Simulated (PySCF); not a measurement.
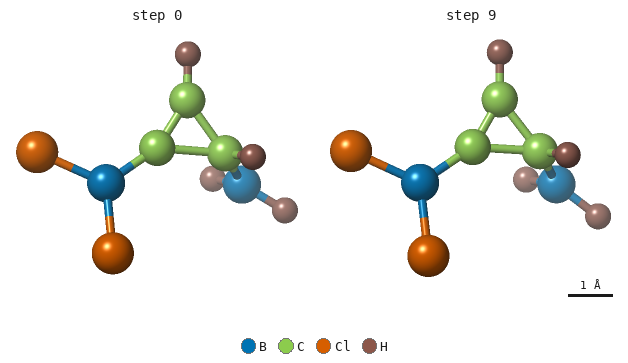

The structure of C$_{3}$H$_{4}$B$_{2}$Cl$_{2}$ before (left) and after (right) a relaxation, at one scale.

Style: ball-and-stick. Shown at a tilt.

The start comes from GFN2-xTB. Its atoms were then displaced at random by about 0.01 Å.

These are results of PySCF, PBE0-D3(BJ)/def2-SVP geometry optimisation, gas phase, not measurements. 

Question: Summarise the run.

Answer: The atom that moves furthest after the best rigid fit is a Cl atom (0.16 Å). By element the largest moves are Cl 0.16 Å, H 0.14 Å, C 0.06 Å, B 0.04 Å. Near-neighbour distances that change, for instance: B–H 1.153 → 1.210 Å, B–C 1.479 → 1.521 Å, C–C 1.337 → 1.295 Å, B–Cl 1.710 → 1.747 Å. Bond angles that change, for instance: C–C–B 157.6° → 154.4°, C–B–H 118.6° → 121.2°, B–C–C 117.1° → 115.0°. After 9 geometry steps the energy has fallen by 20.8 kJ/mol. The run took 64 s on 1 thread of Arm Neoverse V1, on a shared host.
